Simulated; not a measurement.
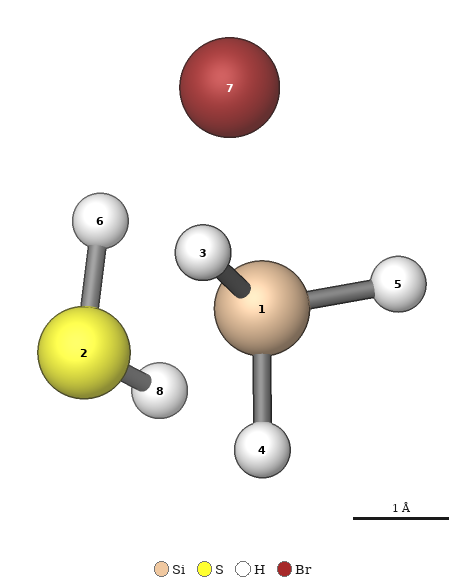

Fig. 1: The structure as given in the input (ball-and-stick view, seen at a tilt; atoms are numbered from 1 in the order of the input). Bond lengths as drawn: H–S 1.35 to 1.43 Å and H–Si 1.48 to 1.51 Å.

# Run report: SiH$_{5}$SBr, molecular dynamics (part 1 of 3)

System: SiH$_{5}$SBr.
Method: RKS PBE0-D4/def2-SVP.

It belongs to a series of runs on one base structure; here: dynamics from the highest image of the converged band. Figures and captions count atoms from 1; the log counts them from 0 in places.

**Log**
```
Engine: dft, x86_64-unknown-linux-gnu
Functional definition: PBE0
  parameter a = 0.25
  parameter kappa = 0.804
  parameter beta = 0.06672455060314922
  exchange = (1 - a)*pbe_x(kappa = kappa, mu = beta*pi^2/3) + a*exact_x
  correlation = pbe_c(beta = beta)
958 factors; integrals over basis functions are off by at most 4.4e-4 eV
mean field evaluation 1: about -88809.8629 eV, gradient 1.3e1 eV
mean field evaluation 2: about -88809.8675 eV, gradient 1.4e1 eV
mean field evaluation 4: about -88810.5186 eV, gradient 3.4e-1 eV
mean field evaluation 8: about -88810.5255 eV, gradient 2.3e-2 eV
mean field -88810.52548001 eV, -3263.7266134541 hartree, gradient 7.6e-5 eV, S^2 0.000000; 0 other end points of the search recorded, 0 dependent functions left out
the calculation of the forces begins
reference -88810.52550402 eV, -3263.7266143363 hartree; 35, 35 occupied and 58, 58 virtual orbitals, 958 factors
md step     0: t =     0.00 fs  T =   100.0 K  F+E_penalty+E_count = -88810.69550790 eV  E_kin = 0.077556 eV  conserved = -88810.61795190 eV  (24 SCF iters)
these checks for a lower state are left out or cut short: starts, cluster_reference, orbital_swaps, neighbouring_geometries, increment
958 factors; integrals over basis functions are off by at most 4.4e-4 eV
mean field evaluation 16: about -88810.5187 eV, gradient 3.8e-1 eV
mean field -88810.52482372 eV, -3263.7265893360 hartree, gradient 1.5e-5 eV, S^2 0.000000; 0 other end points of the search recorded, 0 dependent functions left out
the calculation of the forces begins
reference -88810.52484776 eV, -3263.7265902193 hartree; 35, 35 occupied and 58, 58 virtual orbitals, 958 factors
md step     1: t =     0.50 fs  T =    99.1 K  F+E_penalty+E_count = -88810.69483742 eV  E_kin = 0.076892 eV  conserved = -88810.61794525 eV  (23 SCF iters)
[... from here on the SCF iterations and repeated set-up lines of each step are left out, up to the last step ...]
md step     2: t =     1.00 fs  T =    96.5 K  F+E_penalty+E_count = -88810.69274076 eV  E_kin = 0.074816 eV  conserved = -88810.61792505 eV  (23 SCF iters)
md step     3: t =     1.50 fs  T =    92.4 K  F+E_penalty+E_count = -88810.68953961 eV  E_kin = 0.071644 eV  conserved = -88810.61789574 eV  (23 SCF iters)
md step     4: t =     2.00 fs  T =    87.5 K  F+E_penalty+E_count = -88810.68570096 eV  E_kin = 0.067838 eV  conserved = -88810.61786299 eV  (23 SCF iters)
md step     5: t =     2.50 fs  T =    82.4 K  F+E_penalty+E_count = -88810.68174741 eV  E_kin = 0.063915 eV  conserved = -88810.61783251 eV  (23 SCF iters)
md step     6: t =     3.00 fs  T =    77.8 K  F+E_penalty+E_count = -88810.67816646 eV  E_kin = 0.060357 eV  conserved = -88810.61780977 eV  (23 SCF iters)
md step     7: t =     3.50 fs  T =    74.2 K  F+E_penalty+E_count = -88810.67533055 eV  E_kin = 0.057534 eV  conserved = -88810.61779686 eV  (23 SCF iters)
md step     8: t =     4.00 fs  T =    71.8 K  F+E_penalty+E_count = -88810.67344794 eV  E_kin = 0.055652 eV  conserved = -88810.61779568 eV  (23 SCF iters)
md step     9: t =     4.50 fs  T =    70.6 K  F+E_penalty+E_count = -88810.67253922 eV  E_kin = 0.054734 eV  conserved = -88810.61780546 eV  (23 SCF iters)
md step    10: t =     5.00 fs  T =    70.4 K  F+E_penalty+E_count = -88810.67244977 eV  E_kin = 0.054626 eV  conserved = -88810.61782363 eV  (23 SCF iters)
md step    11: t =     5.50 fs  T =    71.0 K  F+E_penalty+E_count = -88810.67289104 eV  E_kin = 0.055046 eV  conserved = -88810.61784550 eV  (23 SCF iters)
md step    12: t =     6.00 fs  T =    71.7 K  F+E_penalty+E_count = -88810.67350796 eV  E_kin = 0.055640 eV  conserved = -88810.61786746 eV  (23 SCF iters)
md step    13: t =     6.50 fs  T =    72.3 K  F+E_penalty+E_count = -88810.67395157 eV  E_kin = 0.056067 eV  conserved = -88810.61788429 eV  (23 SCF iters)
md step    14: t =     7.00 fs  T =    72.3 K  F+E_penalty+E_count = -88810.67395493 eV  E_kin = 0.056062 eV  conserved = -88810.61789245 eV  (23 SCF iters)
md step    15: t =     7.50 fs  T =    71.6 K  F+E_penalty+E_count = -88810.67338844 eV  E_kin = 0.055498 eV  conserved = -88810.61789026 eV  (23 SCF iters)
md step    16: t =     8.00 fs  T =    70.2 K  F+E_penalty+E_count = -88810.67228571 eV  E_kin = 0.054407 eV  conserved = -88810.61787837 eV  (23 SCF iters)
md step    17: t =     8.50 fs  T =    68.3 K  F+E_penalty+E_count = -88810.67083331 eV  E_kin = 0.052974 eV  conserved = -88810.61785973 eV  (23 SCF iters)
md step    18: t =     9.00 fs  T =    66.4 K  F+E_penalty+E_count = -88810.66932534 eV  E_kin = 0.051488 eV  conserved = -88810.61783783 eV  (23 SCF iters)
md step    19: t =     9.50 fs  T =    64.8 K  F+E_penalty+E_count = -88810.66809885 eV  E_kin = 0.050280 eV  conserved = -88810.61781838 eV  (23 SCF iters)
md step    20: t =    10.00 fs  T =    64.0 K  F+E_penalty+E_count = -88810.66745717 eV  E_kin = 0.049652 eV  conserved = -88810.61780513 eV  (25 SCF iters)
md step    21: t =    10.50 fs  T =    64.2 K  F+E_penalty+E_count = -88810.66760873 eV  E_kin = 0.049808 eV  conserved = -88810.61780036 eV  (23 SCF iters)
md step    22: t =    11.00 fs  T =    65.5 K  F+E_penalty+E_count = -88810.66862885 eV  E_kin = 0.050824 eV  conserved = -88810.61780438 eV  (23 SCF iters)
md step    23: t =    11.50 fs  T =    67.9 K  F+E_penalty+E_count = -88810.67045239 eV  E_kin = 0.052636 eV  conserved = -88810.61781625 eV  (23 SCF iters)
md step    24: t =    12.00 fs  T =    71.0 K  F+E_penalty+E_count = -88810.67289279 eV  E_kin = 0.055060 eV  conserved = -88810.61783325 eV  (23 SCF iters)
md step    25: t =    12.50 fs  T =    74.6 K  F+E_penalty+E_count = -88810.67568321 eV  E_kin = 0.057831 eV  conserved = -88810.61785220 eV  (23 SCF iters)
md step    26: t =    13.00 fs  T =    78.2 K  F+E_penalty+E_count = -88810.67852649 eV  E_kin = 0.060656 eV  conserved = -88810.61787006 eV  (23 SCF iters)
md step    27: t =    13.50 fs  T =    81.6 K  F+E_penalty+E_count = -88810.68114369 eV  E_kin = 0.063259 eV  conserved = -88810.61788421 eV  (23 SCF iters)
md step    28: t =    14.00 fs  T =    84.4 K  F+E_penalty+E_count = -88810.68331326 eV  E_kin = 0.065420 eV  conserved = -88810.61789326 eV  (23 SCF iters)
md step    29: t =    14.50 fs  T =    86.4 K  F+E_penalty+E_count = -88810.68489371 eV  E_kin = 0.066997 eV  conserved = -88810.61789687 eV  (23 SCF iters)
md step    30: t =    15.00 fs  T =    87.6 K  F+E_penalty+E_count = -88810.68582912 eV  E_kin = 0.067933 eV  conserved = -88810.61789567 eV  (23 SCF iters)
md step    31: t =    15.50 fs  T =    88.0 K  F+E_penalty+E_count = -88810.68613891 eV  E_kin = 0.068248 eV  conserved = -88810.61789102 eV  (23 SCF iters)
md step    32: t =    16.00 fs  T =    87.7 K  F+E_penalty+E_count = -88810.68589746 eV  E_kin = 0.068013 eV  conserved = -88810.61788494 eV  (23 SCF iters)
md step    33: t =    16.50 fs  T =    86.8 K  F+E_penalty+E_count = -88810.68520757 eV  E_kin = 0.067330 eV  conserved = -88810.61787806 eV  (23 SCF iters)
md step    34: t =    17.00 fs  T =    85.5 K  F+E_penalty+E_count = -88810.68418054 eV  E_kin = 0.066309 eV  conserved = -88810.61787161 eV  (23 SCF iters)
md step    35: t =    17.50 fs  T =    83.9 K  F+E_penalty+E_count = -88810.68292077 eV  E_kin = 0.065054 eV  conserved = -88810.61786655 eV  (23 SCF iters)
md step    36: t =    18.00 fs  T =    82.1 K  F+E_penalty+E_count = -88810.68151874 eV  E_kin = 0.063657 eV  conserved = -88810.61786147 eV  (23 SCF iters)
md step    37: t =    18.50 fs  T =    80.2 K  F+E_penalty+E_count = -88810.68005799 eV  E_kin = 0.062202 eV  conserved = -88810.61785647 eV  (23 SCF iters)
md step    38: t =    19.00 fs  T =    78.4 K  F+E_penalty+E_count = -88810.67861964 eV  E_kin = 0.060768 eV  conserved = -88810.61785126 eV  (23 SCF iters)
md step    39: t =    19.50 fs  T =    76.6 K  F+E_penalty+E_count = -88810.67728694 eV  E_kin = 0.059441 eV  conserved = -88810.61784611 eV  (23 SCF iters)
md step    40: t =    20.00 fs  T =    75.2 K  F+E_penalty+E_count = -88810.67613981 eV  E_kin = 0.058298 eV  conserved = -88810.61784141 eV  (23 SCF iters)
md step    41: t =    20.50 fs  T =    74.0 K  F+E_penalty+E_count = -88810.67524197 eV  E_kin = 0.057402 eV  conserved = -88810.61784011 eV  (23 SCF iters)
md step    42: t =    21.00 fs  T =    73.2 K  F+E_penalty+E_count = -88810.67461381 eV  E_kin = 0.056771 eV  conserved = -88810.61784245 eV  (25 SCF iters)
md step    43: t =    21.50 fs  T =    72.7 K  F+E_penalty+E_count = -88810.67421626 eV  E_kin = 0.056367 eV  conserved = -88810.61784900 eV  (23 SCF iters)
md step    44: t =    22.00 fs  T =    72.3 K  F+E_penalty+E_count = -88810.67394401 eV  E_kin = 0.056085 eV  conserved = -88810.61785881 eV  (23 SCF iters)
md step    45: t =    22.50 fs  T =    71.9 K  F+E_penalty+E_count = -88810.67364303 eV  E_kin = 0.055774 eV  conserved = -88810.61786928 eV  (23 SCF iters)
md step    46: t =    23.00 fs  T =    71.3 K  F+E_penalty+E_count = -88810.67315152 eV  E_kin = 0.055275 eV  conserved = -88810.61787677 eV  (23 SCF iters)
md step    47: t =    23.50 fs  T =    70.2 K  F+E_penalty+E_count = -88810.67235431 eV  E_kin = 0.054476 eV  conserved = -88810.61787788 eV  (23 SCF iters)
md step    48: t =    24.00 fs  T =    68.8 K  F+E_penalty+E_count = -88810.67123315 eV  E_kin = 0.053362 eV  conserved = -88810.61787115 eV  (23 SCF iters)
md step    49: t =    24.50 fs  T =    67.1 K  F+E_penalty+E_count = -88810.66989225 eV  E_kin = 0.052036 eV  conserved = -88810.61785663 eV  (23 SCF iters)
md step    50: t =    25.00 fs  T =    65.4 K  F+E_penalty+E_count = -88810.66855244 eV  E_kin = 0.050715 eV  conserved = -88810.61783793 eV  (23 SCF iters)
md step    51: t =    25.50 fs  T =    64.1 K  F+E_penalty+E_count = -88810.66750561 eV  E_kin = 0.049687 eV  conserved = -88810.61781886 eV  (23 SCF iters)
md step    52: t =    26.00 fs  T =    63.5 K  F+E_penalty+E_count = -88810.66705011 eV  E_kin = 0.049246 eV  conserved = -88810.61780405 eV  (23 SCF iters)
md step    53: t =    26.50 fs  T =    64.0 K  F+E_penalty+E_count = -88810.66741863 eV  E_kin = 0.049622 eV  conserved = -88810.61779709 eV  (23 SCF iters)
md step    54: t =    27.00 fs  T =    65.7 K  F+E_penalty+E_count = -88810.66872067 eV  E_kin = 0.050921 eV  conserved = -88810.61779992 eV  (23 SCF iters)
md step    55: t =    27.50 fs  T =    68.5 K  F+E_penalty+E_count = -88810.67091169 eV  E_kin = 0.053099 eV  conserved = -88810.61781242 eV  (23 SCF iters)
md step    56: t =    28.00 fs  T =    72.2 K  F+E_penalty+E_count = -88810.67379472 eV  E_kin = 0.055962 eV  conserved = -88810.61783266 eV  (23 SCF iters)
md step    57: t =    28.50 fs  T =    76.3 K  F+E_penalty+E_count = -88810.67705079 eV  E_kin = 0.059194 eV  conserved = -88810.61785717 eV  (23 SCF iters)
md step    58: t =    29.00 fs  T =    80.5 K  F+E_penalty+E_count = -88810.68029156 eV  E_kin = 0.062409 eV  conserved = -88810.61788211 eV  (23 SCF iters)
md step    59: t =    29.50 fs  T =    84.1 K  F+E_penalty+E_count = -88810.68312197 eV  E_kin = 0.065219 eV  conserved = -88810.61790343 eV  (23 SCF iters)
md step    60: t =    30.00 fs  T =    86.8 K  F+E_penalty+E_count = -88810.68520443 eV  E_kin = 0.067287 eV  conserved = -88810.61791771 eV  (23 SCF iters)
md step    61: t =    30.50 fs  T =    88.2 K  F+E_penalty+E_count = -88810.68631429 eV  E_kin = 0.068392 eV  conserved = -88810.61792248 eV  (23 SCF iters)
md step    62: t =    31.00 fs  T =    88.3 K  F+E_penalty+E_count = -88810.68637937 eV  E_kin = 0.068462 eV  conserved = -88810.61791729 eV  (23 SCF iters)
md step    63: t =    31.50 fs  T =    87.2 K  F+E_penalty+E_count = -88810.68549302 eV  E_kin = 0.067591 eV  conserved = -88810.61790194 eV  (23 SCF iters)
md step    64: t =    32.00 fs  T =    85.1 K  F+E_penalty+E_count = -88810.68390405 eV  E_kin = 0.066024 eV  conserved = -88810.61788027 eV  (26 SCF iters)
md step    65: t =    32.50 fs  T =    82.7 K  F+E_penalty+E_count = -88810.68196824 eV  E_kin = 0.064113 eV  conserved = -88810.61785536 eV  (23 SCF iters)
md step    66: t =    33.00 fs  T =    80.3 K  F+E_penalty+E_count = -88810.68008386 eV  E_kin = 0.062251 eV  conserved = -88810.61783321 eV  (23 SCF iters)
md step    67: t =    33.50 fs  T =    78.4 K  F+E_penalty+E_count = -88810.67860675 eV  E_kin = 0.060789 eV  conserved = -88810.61781817 eV  (23 SCF iters)
md step    68: t =    34.00 fs  T =    77.3 K  F+E_penalty+E_count = -88810.67777642 eV  E_kin = 0.059963 eV  conserved = -88810.61781378 eV  (23 SCF iters)
md step    69: t =    34.50 fs  T =    77.2 K  F+E_penalty+E_count = -88810.67766406 eV  E_kin = 0.059843 eV  conserved = -88810.61782079 eV  (23 SCF iters)
md step    70: t =    35.00 fs  T =    77.8 K  F+E_penalty+E_count = -88810.67816070 eV  E_kin = 0.060324 eV  conserved = -88810.61783648 eV  (23 SCF iters)
md step    71: t =    35.50 fs  T =    78.9 K  F+E_penalty+E_count = -88810.67901194 eV  E_kin = 0.061154 eV  conserved = -88810.61785761 eV  (23 SCF iters)
md step    72: t =    36.00 fs  T =    79.9 K  F+E_penalty+E_count = -88810.67988304 eV  E_kin = 0.062005 eV  conserved = -88810.61787835 eV  (23 SCF iters)
md step    73: t =    36.50 fs  T =    80.7 K  F+E_penalty+E_count = -88810.68044739 eV  E_kin = 0.062554 eV  conserved = -88810.61789349 eV  (23 SCF iters)
md step    74: t =    37.00 fs  T =    80.7 K  F+E_penalty+E_count = -88810.68046944 eV  E_kin = 0.062571 eV  conserved = -88810.61789867 eV  (23 SCF iters)
md step    75: t =    37.50 fs  T =    79.9 K  F+E_penalty+E_count = -88810.67986752 eV  E_kin = 0.061975 eV  conserved = -88810.61789243 eV  (23 SCF iters)
md step    76: t =    38.00 fs  T =    78.5 K  F+E_penalty+E_count = -88810.67873954 eV  E_kin = 0.060864 eV  conserved = -88810.61787561 eV  (22 SCF iters)
md step    77: t =    38.50 fs  T =    76.7 K  F+E_penalty+E_count = -88810.67735042 eV  E_kin = 0.059499 eV  conserved = -88810.61785124 eV  (23 SCF iters)
md step    78: t =    39.00 fs  T =    75.1 K  F+E_penalty+E_count = -88810.67608376 eV  E_kin = 0.058260 eV  conserved = -88810.61782389 eV  (23 SCF iters)
md step    79: t =    39.50 fs  T =    74.2 K  F+E_penalty+E_count = -88810.67536896 eV  E_kin = 0.057570 eV  conserved = -88810.61779887 eV  (23 SCF iters)
md step    80: t =    40.00 fs  T =    74.5 K  F+E_penalty+E_count = -88810.67559838 eV  E_kin = 0.057817 eV  conserved = -88810.61778102 eV  (24 SCF iters)
md step    81: t =    40.50 fs  T =    76.4 K  F+E_penalty+E_count = -88810.67705189 eV  E_kin = 0.059279 eV  conserved = -88810.61777300 eV  (24 SCF iters)
md step    82: t =    41.00 fs  T =    80.0 K  F+E_penalty+E_count = -88810.67984824 eV  E_kin = 0.062071 eV  conserved = -88810.61777685 eV  (24 SCF iters)
md step    83: t =    41.50 fs  T =    85.3 K  F+E_penalty+E_count = -88810.68392599 eV  E_kin = 0.066135 eV  conserved = -88810.61779058 eV  (24 SCF iters)
md step    84: t =    42.00 fs  T =    91.9 K  F+E_penalty+E_count = -88810.68906832 eV  E_kin = 0.071258 eV  conserved = -88810.61781065 eV  (24 SCF iters)
md step    85: t =    42.50 fs  T =    99.4 K  F+E_penalty+E_count = -88810.69495850 eV  E_kin = 0.077126 eV  conserved = -88810.61783219 eV  (24 SCF iters)
md step    86: t =    43.00 fs  T =   107.5 K  F+E_penalty+E_count = -88810.70125692 eV  E_kin = 0.083406 eV  conserved = -88810.61785078 eV  (24 SCF iters)
md step    87: t =    43.50 fs  T =   115.8 K  F+E_penalty+E_count = -88810.70767716 eV  E_kin = 0.089816 eV  conserved = -88810.61786119 eV  (26 SCF iters)
md step    88: t =    44.00 fs  T =   124.0 K  F+E_penalty+E_count = -88810.71405247 eV  E_kin = 0.096190 eV  conserved = -88810.61786224 eV  (26 SCF iters)
md step    89: t =    44.50 fs  T =   132.2 K  F+E_penalty+E_count = -88810.72036462 eV  E_kin = 0.102510 eV  conserved = -88810.61785416 eV  (26 SCF iters)
md step    90: t =    45.00 fs  T =   140.4 K  F+E_penalty+E_count = -88810.72673966 eV  E_kin = 0.108900 eV  conserved = -88810.61783985 eV  (25 SCF iters)
md step    91: t =    45.50 fs  T =   149.0 K  F+E_penalty+E_count = -88810.73340608 eV  E_kin = 0.115583 eV  conserved = -88810.61782300 eV  (25 SCF iters)
md step    92: t =    46.00 fs  T =   158.4 K  F+E_penalty+E_count = -88810.74063276 eV  E_kin = 0.122825 eV  conserved = -88810.61780821 eV  (25 SCF iters)
md step    93: t =    46.50 fs  T =   168.7 K  F+E_penalty+E_count = -88810.74865996 eV  E_kin = 0.130860 eV  conserved = -88810.61779947 eV  (25 SCF iters)
md step    94: t =    47.00 fs  T =   180.3 K  F+E_penalty+E_count = -88810.75764261 eV  E_kin = 0.139844 eV  conserved = -88810.61779813 eV  (25 SCF iters)
md step    95: t =    47.50 fs  T =   193.2 K  F+E_penalty+E_count = -88810.76762186 eV  E_kin = 0.149817 eV  conserved = -88810.61780522 eV  (25 SCF iters)
md step    96: t =    48.00 fs  T =   207.2 K  F+E_penalty+E_count = -88810.77851798 eV  E_kin = 0.160699 eV  conserved = -88810.61781873 eV  (25 SCF iters)
md step    97: t =    48.50 fs  T =   222.2 K  F+E_penalty+E_count = -88810.79015011 eV  E_kin = 0.172312 eV  conserved = -88810.61783826 eV  (25 SCF iters)
md step    98: t =    49.00 fs  T =   237.8 K  F+E_penalty+E_count = -88810.80225587 eV  E_kin = 0.184394 eV  conserved = -88810.61786223 eV  (25 SCF iters)
md step    99: t =    49.50 fs  T =   253.5 K  F+E_penalty+E_count = -88810.81451252 eV  E_kin = 0.196622 eV  conserved = -88810.61789051 eV  (25 SCF iters)
```

The PBE0-D4/def2-SVP dynamics run behind this (8 atoms in its input) took 3.8 min of wall time on 2 threads of Intel Xeon 6975P-C (Granite Rapids), with a peak memory of 0.22 GiB. The command was `dft run input.yaml --threads 2 --pin off --max-ram 3072MiB --backend cpu --events-out ev --progress --plain --runs-dir out`. The host was shared, and the program was a development build.
